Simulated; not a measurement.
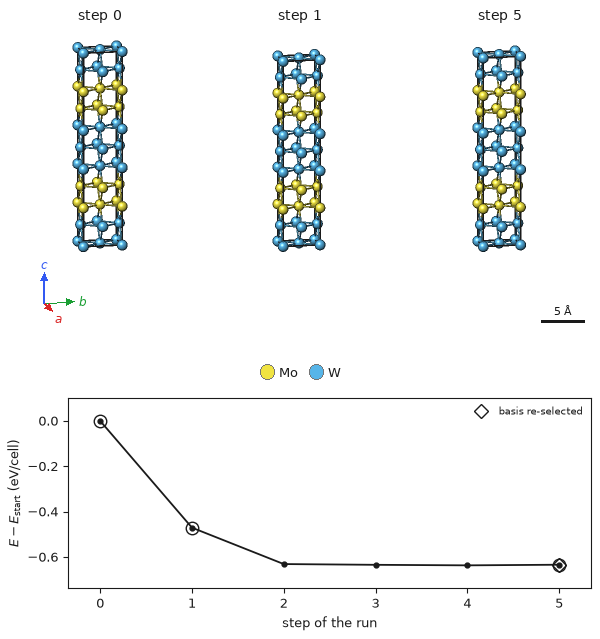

Frames of a relaxation of crystalline Mo₂W₃ (a generated structure, set up in Fmmm) (coarse preliminary run), marked on the history of the run. Style: ball-and-stick. Shown: the conventional cell (4 times the calculation's cell), slightly off an axis. Lengths and directions refer to the drawn axes.

Computed with DFT PBE, scalar-relativistic, plane waves, PAW. (plane-wave cutoff 420 eV; k-point mesh 6 × 6 × 6; occupations gaussian; smearing width 0.1 eV; no spin polarisation; cell and atoms relaxed; force threshold 0.04 eV/Å; at most 70 steps)

> What happens along the run?

The largest moves relative to the cell, 0.013 Å, are those of W atoms. Largest moves by element: W 0.013 Å, Mo 0.006 Å. The drawn cell changes as follows: a 3.277 → 3.166 Å (−3.4 %), b 4.634 → 4.465 Å (−3.7 %), c 23.171 → 22.578 Å (−2.6 %); the volume changes by −9.3 %. Among the contacts that change: W–W 3.277 → 3.166 Å, Mo–Mo 2.838 → 2.737 Å, W–W 2.838 → 2.737 Å, Mo–W 2.838 → 2.752 Å. The space group stays Fmmm (No. 69). Over 4 accepted moves (5 points after the start) the energy falls by 0.634 eV per cell of the calculation. Largest force component: 0.063 eV/Å at the start, 0.033 eV/Å at the end. The pressure goes from −22.68 to 0.05 GPa. The SCF was repeated once at an unchanged geometry on a basis and grid sized afresh for the cell, which shifted the energy by 2.8 meV per cell of the calculation at most. The run took 12 s on 4 threads of Arm Neoverse V2, on a shared host, peak memory 0.5 GiB. Energy changes below include the shifts from bases selected anew. From step 0 to 1: volume −13.4 %, energy −0.471 eV per cell of the calculation. From step 1 to 5: volume +4.8 %, energy −0.163 eV per cell of the calculation.

```
step  E − E(0), meV/atom  largest force component, eV/Å  pressure, GPa  volume, Å³/atom                      note
   0                0.00                         0.0635         -22.68           17.593                          
   1              -94.17                         0.1999          14.96           15.233                          
   2             -126.29                         0.0149          -2.18           16.084                          
   3             -126.95                         0.0080          -0.26           15.976                          
   4             -127.42                         0.0333           0.05           15.957                          
   5             -126.87                         0.0332           0.05           15.957  same geometry, new basis
```
